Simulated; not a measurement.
# A thicker film of CaF2 (111) from two thinner ones

In a field along its normal an insulating film takes a dipole p. Written as a length, p/(ε₀AE), it should grow by 1 − 1/ε for each ångström added.

**Method.** Plane waves with PAW datasets (the program's set soft_2), PBEsol; fluorite films relaxed at a bulk in-plane lattice constant near the measured one, then held in weak fields of both signs with a dipole correction (A is the cell's area, E the outer field).

| run | distance between the outer atoms (Å) | p/(ε₀AE) (Å) |
| --- | --- | --- |
| 2 units | 4.640 | 3.712 |
| 3 units | 7.751 | 5.480 |
| 5 units | 13.966 | ? |

**Question.** What value belongs in the row marked “?”, and how far can the other rows tell?

Two rows fix a line: slope = (5.480 − 3.712) / (7.751 − 4.640) = 0.5683, intercept 1.0751. That slope means ε = 1/(1 − 0.5683) = 2.32. At 13.966 it gives 0.5683 × 13.966 + 1.0751 = 9.012 Å, beyond the rows fitted. Rounding of the rows alone allows about ±0.004 Å there; two rows can't show whether the line holds.

The run itself gives 9.019 Å: a miss of +0.007 Å, or 0.1 % of the value. The length is met to within 1 %, though ε is more sensitive than the length: the two thickest films give ε = 2.32.

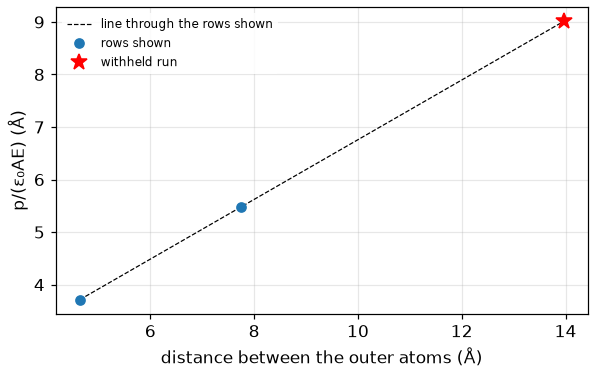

The fit and the withheld run.

**Limits.** This is the electronic response alone. A unit is one step of the cut along the normal (a plane, a pair of planes or a cell), and the layers relax along it, away from their bulk spacing where the functional's lattice constant differs from the one held.

Measured cost of this study's runs, whether or not they are used above (PBEsol, CaF2, k-mesh 12×12×1, cutoff 420 eV), all on 4 threads of Arm Neoverse V1, shared host:

| run | atoms | runs | wall time |
| --- | --- | --- | --- |
| relaxation of atoms | 6 | 3 | 13 to 26 s each |
| SCF | 6 | 2 | 6.3 s each |
| relaxation of atoms | 9 | 3 | 25 to 44 s each |
| SCF | 9 | 2 | 12 s each |
| relaxation of atoms and DOS | 15 | 1 | 2 min |
| SCF | 15 | 2 | 28 s each |
| relaxation of atoms | 15 | 2 | 61 to 62 s each |
